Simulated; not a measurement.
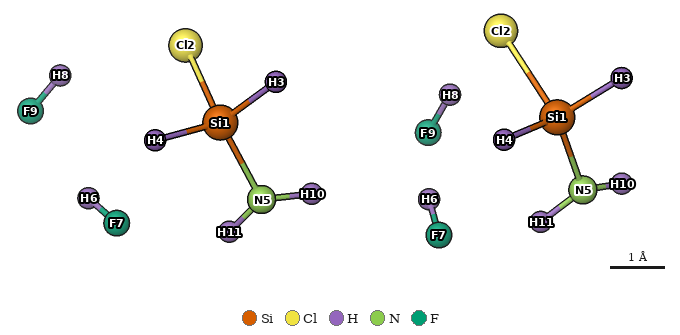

Two geometries of SiNH$_{6}$ClF$_{2}$, drawn at one scale. One is the start of a relaxation, the other its converged end. Style: ball-and-stick. Shown at a tilt.

Theory: RKS BLYP-D4/cc-pVDZ. Set-up: no spin polarisation; force threshold 0.03 eV/Å; at most 50 steps.

**Which one is relaxed?**

The right one is the relaxed one. The run was meant to prepare an end point of a later path (reaction) calculation, from a guessed geometry; whether the relaxed structure still is that end point isn't judged here. The atom that moves furthest after the best rigid fit is F9 (1.14 Å). Largest moves by element: F 1.14 Å, H 1.01 Å, Cl 0.68 Å, N 0.47 Å, Si 0.13 Å. Some distances before and after: Cl2–H8 2.623 → 2.003 Å, Si1–Cl2 2.144 → 2.213 Å, H6–F7 0.922 → 0.969 Å, Si1–N5 1.736 → 1.724 Å. Bond angles that change, for instance: H3–Si1–N5 107.4° → 110.9°, Si1–N5–H10 117.4° → 119.8°, H3–Si1–H4 112.9° → 115.0°. Over 17 accepted moves (19 points after the start) the energy falls by 40.3 kJ/mol. The largest force component goes from 1.4 to 0.023 eV/Å. The line search rejected the trial steps at points 9, 16 of the run, counted from 0.

The BLYP-D4/cc-pVDZ relaxation behind this (11 atoms in its input) took 31 s on 2 threads of Intel Xeon Platinum 8488C (Sapphire Rapids), with a peak memory of 0.18 GiB. The command was `dft run input.yaml --threads 2 --pin off --max-ram 3072MiB --backend cpu --events-out ev --progress --plain --runs-dir out`. The host was shared, so the time is rough. The program was a development build.
